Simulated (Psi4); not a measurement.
**SnNH₃Cl: single-point calculation**

The run: single-point calculation of SnNH₃Cl, multiplicity 2, SMILES [NH2][SnH][Cl]. Method and program: r2SCAN/def2-SVPD, UKS, core potentials def2 (Psi4 1.11).

The geometry comes from this level: PBE0-D4/def2-TZVP.

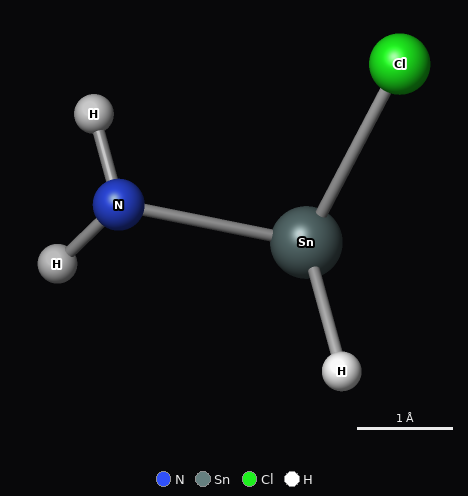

*The input geometry (ball-and-stick view, seen at a tilt). Sticks mark near contacts.*

Bond lengths as drawn: Cl–Sn 2.35 Å, H–N 1.01 Å, H–Sn 1.74 Å and N–Sn 2.03 Å.

## Results in brief

| quantity | value |
| --- | --- |
| outcome | converged |
| total energy | −730.917774 hartree |
| basis functions | 103 |
| ⟨S²⟩ | 0.757 |
| dipole moment | 3.31 D |
| hardware | 1 thread of Intel Xeon (Sapphire Rapids), 16 GiB of memory available, shared host |
| wall time | 20 s |
| peak memory | 1.1 GiB |

## Input (calc.in)
```
memory 1600 mb

molecule {
  0 2
  N     -0.560800     0.198400    -0.887000
  Sn     0.076500    -0.457900     0.930400
  Cl     2.396400    -0.597000     0.564900
  H     -0.144200    -0.292200    -1.669500
  H     -1.565100     0.217700    -1.018700
  H     -0.160700     0.866800     2.033800
  units angstrom
  symmetry c1
}

set basis def2-SVPD
set reference uks
set scf_type df
set orbital_optimizer_package ooo

result, w = energy("r2scan", return_wfn=True)
```

Launch command:
```bash
psi4 -n 1 calc.in calc.out
```

## What the program printed
```
Psi4 1.11 release

   => Loading Basis Set <=

    Name: DEF2-SVPD
    Role: ORBITAL
    Keyword: BASIS

    !!!  WARNING: ECP capability is in beta. Please check occupations closely.  !!!

         ---------------------------------------------------------
                                   SCF
                              UKS Reference
                        1 Threads,   1525 MiB Core
         ---------------------------------------------------------

  ==> Geometry <==

    Molecular point group: c1
    Full point group: C1

    Geometry (in Angstrom), charge = 0, multiplicity = 2:

       Center              X                  Y                   Z               Mass
    ------------   -----------------  -----------------  -----------------  -----------------
         N           -1.045008730240     0.618434439622    -1.574797058168    14.003074004430
         SN          -0.407708730240    -0.037865560378     0.242602941832   119.902201630000
         CL           1.912191269760    -0.176965560378    -0.122897058168    34.968852682000
         H           -0.628408730240     0.127834439622    -2.357297058168     1.007825032230
         H           -2.049308730240     0.637734439622    -1.706497058168     1.007825032230
         H           -0.644908730240     1.286834439622     1.346002941832     1.007825032230

  Running in c1 symmetry.

  Rotational constants: A =      0.29093  B =      0.09671  C =      0.07433 [cm^-1]
  Rotational constants: A =   8721.89863  B =   2899.34362  C =   2228.28167 [MHz]
  Nuclear repulsion =  174.918358267021830

  Charge       = 0
  Multiplicity = 2
  Electrons    = 49
  Nalpha       = 25
  Nbeta        = 24

  ==> Algorithm <==

  SCF Algorithm Type is DF.
  DIIS enabled.
  MOM disabled.
  Fractional occupation disabled.
  Guess Type is SAD.
  Energy threshold   = 1.00e-06
  Density threshold  = 1.00e-06
  Integral threshold = 1.00e-12

  ==> Primary Basis <==

  Basis Set: DEF2-SVPD
    Blend: DEF2-SVPD
    Number of shells: 43
    Number of basis functions: 103
    Number of Cartesian functions: 110
    Spherical Harmonics?: true
    Max angular momentum: 2

  Core potential: DEF2-SVPD
    Number of shells: 4
    Number of ECP primitives: 18
    Number of ECP core electrons: 28
    Max angular momentum: 3

  ==> DFT Potential <==

   => LibXC <=

    Version 7.1.2

   => Composite Functional: R2SCAN <=

    r2SCAN Meta-GGA XC Functional  (0.1021/acs.jpclett.0c02405)

    Deriv               =              1
    GGA                 =           TRUE
    Meta                =           TRUE

    Exchange Hybrid     =          FALSE
    MP2 Hybrid          =          FALSE

   => Exchange Functionals <=

    1.0000   XC_MGGA_X_R2SCAN

   => Correlation Functionals <=

    1.0000   XC_MGGA_C_R2SCAN

   => LibXC Density Thresholds  <==

    XC_MGGA_C_R2SCAN:  1.00E-15
    XC_MGGA_X_R2SCAN:  1.00E-11

   => Molecular Quadrature <=

    Radial Scheme          =       TREUTLER
    Pruning Scheme         =           NONE
    Nuclear Scheme         =       TREUTLER

    Blocking Scheme        =         OCTREE
    BS radius alpha        =              1
    Pruning alpha          =              1
    Radial Points          =             75
    Spherical Points       =            302
    Total Points           =         131066
    Total Blocks           =           1062
    Max Points             =            256
    Max Functions          =            102
    Weights Tolerance      =       1.00E-15

   => Loading Basis Set <=

    Name: (DEF2-SVPD AUX)
    Role: JKFIT
    Keyword: DF_BASIS_SCF

  ==> Integral Setup <==

  DFHelper Memory: AOs need 0.042 GiB; user supplied 0.294 GiB.
  SCF_SUBTYPE=INCORE selected. In-core MEM_DF algorithm will be used.
  Using in-core AOs.

  ==> MemDFJK: Density-Fitted J/K Matrices <==

    J tasked:                   Yes
    K tasked:                    No
    wK tasked:                   No
    Memory [MiB]:               300
    Algorithm:                 Core
    Schwarz Cutoff:           1E-12
    Mask sparsity (%):       0.7352
    Fitting Condition:        1E-10

   => Auxiliary Basis Set <=

  Basis Set: (DEF2-SVPD AUX)
    Blend: DEF2-UNIVERSAL-JKFIT
    Number of shells: 127
    Number of basis functions: 477
    Number of Cartesian functions: 617
    Spherical Harmonics?: true
    Max angular momentum: 5

  Cached 100.0% of DFT collocation blocks in 0.824 [GiB].

  Minimum eigenvalue in the overlap matrix is 4.8631124502E-04.
  Reciprocal condition number of the overlap matrix is 6.8849990099E-05.
    Using symmetric orthogonalization.

  ==> Pre-Iterations <==

  SCF Guess: Superposition of Atomic Densities via on-the-fly atomic UHF (no occupation information).

   -------------------------
    Irrep   Nso     Nmo
   -------------------------
     A        103     103
   -------------------------
    Total     103     103
   -------------------------

  ==> Iterations <==

                           Total Energy        Delta E     RMS |[F,P]|

   @DF-UKS iter SAD:  -729.62962052893238   -7.29630e+02   0.00000e+00
   @DF-UKS iter   1:  -730.35451430916692   -7.30355e+02   1.00434e-02 ADIIS+DIIS
   @DF-UKS iter   2:  -730.35451430916692    0.00000e+00   1.78664e-02 EDIIS+DIIS
   @DF-UKS iter   3:  -730.75646105454075   -4.01947e-01   4.79059e-03 EDIIS+DIIS
   @DF-UKS iter   4:  -730.90513542760471   -1.48674e-01   1.38729e-03 ADIIS+DIIS
   @DF-UKS iter   5:  -730.91354393800282   -8.40851e-03   7.62481e-04 ADIIS+DIIS
   @DF-UKS iter   6:  -730.91739324396087   -3.84931e-03   2.25683e-04 ADIIS+DIIS
   @DF-UKS iter   7:  -730.91773170748172   -3.38464e-04   6.39781e-05 DIIS
   @DF-UKS iter   8:  -730.91776344826019   -3.17408e-05   3.35862e-05 DIIS
   @DF-UKS iter   9:  -730.91777238606835   -8.93781e-06   1.36048e-05 DIIS
   @DF-UKS iter  10:  -730.91777382403166   -1.43796e-06   5.57438e-06 DIIS
   @DF-UKS iter  11:  -730.91777398133797   -1.57306e-07   2.61950e-06 DIIS
   @DF-UKS iter  12:  -730.91777402504499   -4.37070e-08   1.13801e-06 DIIS
   @DF-UKS iter  13:  -730.91777403451317   -9.46818e-09   3.81417e-07 Converged
  Energy and wave function converged.

  ==> Post-Iterations <==

   Electrons on quadrature grid:
      Nalpha   =   24.9999961694 ; deviation = -3.831e-06
      Nbeta    =   23.9999981848 ; deviation = -1.815e-06
      Ntotal   =   48.9999943542 ; deviation = -5.646e-06

   @Spin Contamination Metric:   7.042486666E-03
   @S^2 Expected:                7.500000000E-01
   @S^2 Observed:                7.570424867E-01
   @S   Expected:                5.000000000E-01
   @S   Observed:                5.000000000E-01

    Orbital Energies [Eh]
    ---------------------

    Alpha Occupied:

       1A   -101.157091     2A    -14.188523     3A     -9.353751
       4A     -7.102329     5A     -7.096163     6A     -7.095726
       7A     -5.067077     8A     -3.408556     9A     -3.405838
      10A     -3.403190    11A     -1.001201    12A     -0.996249
      13A     -0.993837    14A     -0.991590    15A     -0.990046
      16A     -0.813127    17A     -0.753217    18A     -0.484013
      19A     -0.465627    20A     -0.355415    21A     -0.336271
      22A     -0.302220    23A     -0.285005    24A     -0.276427
      25A     -0.205944

    Alpha Virtual:

      26A     -0.043059    27A     -0.017839    28A      0.005613
      29A      0.035672    30A      0.080500    31A      0.088155
      32A      0.094419    33A      0.103253    34A      0.117050
      35A      0.122385    36A      0.131005    37A      0.142879
      38A      0.149124    39A      0.176450    40A      0.185993
      41A      0.195136    42A      0.206753    43A      0.224185
      44A      0.251138    45A      0.252519    46A      0.274076
      47A      0.291984    48A      0.298581    49A      0.303980
      50A      0.306593    51A      0.335668    52A      0.338428
      53A      0.348388    54A      0.392179    55A      0.396233
      56A      0.417422    57A      0.420853    58A      0.449287
      59A      0.470744    60A      0.484271    61A      0.488304
      62A      0.532291    63A      0.574988    64A      0.589127
      65A      0.633510    66A      0.641785    67A      0.662143
      68A      0.721574    69A      0.776713    70A      0.836087
      71A      0.859572    72A      0.905135    73A      0.989934
      74A      0.997971    75A      1.010562    76A      1.031568
      77A      1.043685    78A      1.083742    79A      1.096234
      80A      1.101608    81A      1.135808    82A      1.299588
      83A      1.403224    84A      1.427554    85A      1.476788
      86A      1.701277    87A      1.708637    88A      1.800170
      89A      1.851122    90A      1.865898    91A      1.922312
      92A      2.007307    93A      2.162767    94A      2.238243
      95A      2.574142    96A      2.637565    97A      2.815219
      98A      3.231927    99A      3.562937   100A     15.023406
     101A     15.654563   102A     15.907315   103A     52.268270

    Beta Occupied:

       1A   -101.156344     2A    -14.182449     3A     -9.353363
       4A     -7.101176     5A     -7.095378     6A     -7.095278
       7A     -5.065739     8A     -3.407548     9A     -3.403740
      10A     -3.402471    11A     -0.998705    12A     -0.993579
      13A     -0.990153    14A     -0.988909    15A     -0.986788
      16A     -0.800871    17A     -0.749129    18A     -0.471367
      19A     -0.462008    20A     -0.347054    21A     -0.322972
      22A     -0.292303    23A     -0.281721    24A     -0.256953

    Beta Virtual:

      25A     -0.149866    26A     -0.029633    27A     -0.004461
      28A      0.020226    29A      0.047577    30A      0.081289
      31A      0.092704    32A      0.099666    33A      0.107182
      34A      0.122973    35A      0.125820    36A      0.135180
      37A      0.150181    38A      0.151784    39A      0.184444
      40A      0.188351    41A      0.208167    42A      0.209871
      43A      0.229689    44A      0.251549    45A      0.259000
      46A      0.274257    47A      0.299095    48A      0.304150
      49A      0.304845    50A      0.313176    51A      0.339744
      52A      0.347114    53A      0.358539    54A      0.395409
      55A      0.403941    56A      0.423255    57A      0.427540
      58A      0.460815    59A      0.478939    60A      0.491105
      61A      0.496463    62A      0.539003    63A      0.587276
      64A      0.602693    65A      0.643761    66A      0.656252
      67A      0.676186    68A      0.733138    69A      0.790836
      70A      0.841667    71A      0.888813    72A      0.909105
      73A      0.994157    74A      1.002468    75A      1.016408
      76A      1.038507    77A      1.049350    78A      1.088499
      79A      1.105031    80A      1.116021    81A      1.141344
      82A      1.313959    83A      1.409426    84A      1.433258
      85A      1.480448    86A      1.743409    87A      1.747924
      88A      1.814485    89A      1.857033    90A      1.873319
      91A      1.944521    92A      2.028777    93A      2.164257
      94A      2.259769    95A      2.597751    96A      2.660763
      97A      2.818530    98A      3.239698    99A      3.564805
     100A     15.027699   101A     15.656255   102A     15.908917
     103A     52.267909

    Final Occupation by Irrep:
              A
    DOCC [    24 ]
    SOCC [     1 ]
    NA   [    25 ]
    NB   [    24 ]

  @DF-UKS Final Energy:  -730.91777403451363

   => Energetics <=

    Nuclear Repulsion Energy =            174.9183582670218300
    One-Electron Energy =               -1436.4972655670153472
    Two-Electron Energy =                 585.0104244533777091
    DFT Exchange-Correlation Energy =     -54.3492911878978688
    Empirical Dispersion Energy =           0.0000000000000000
    VV10 Nonlocal Energy =                  0.0000000000000000
    Total Energy =                       -730.9177740345136272

  UHF NO Occupations:
  HONO-2 :   23  A 1.9987006
  HONO-1 :   24  A 1.9981473
  HONO-0 :   25  A 1.0000000
  LUNO+0 :   26  A 0.0018527
  LUNO+1 :   27  A 0.0012994
  LUNO+2 :   28  A 0.0001193
  LUNO+3 :   29  A 0.0000715

Computation Completed

Properties will be evaluated at   0.000000,   0.000000,   0.000000 [a0]

Properties computed using the SCF density matrix

 Multipole Moments:

 ------------------------------------------------------------------------------------
     Multipole            Electronic (a.u.)      Nuclear  (a.u.)        Total (a.u.)
 ------------------------------------------------------------------------------------

 L = 1.  Multiply by 2.5417464519 to convert [e a0] to [Debye]
 Dipole X            :        -25.6507918           24.3774145           -1.2733773
 Dipole Y            :         -5.0301532            4.7998808           -0.2302724
 Dipole Z            :         19.6709824          -19.8295687           -0.1585862
 Magnitude           :                                                    1.3037119

 ------------------------------------------------------------------------------------

	total time  =         19 seconds =       0.32 minutes

    Psi4 run time: 0:00:18.74
```
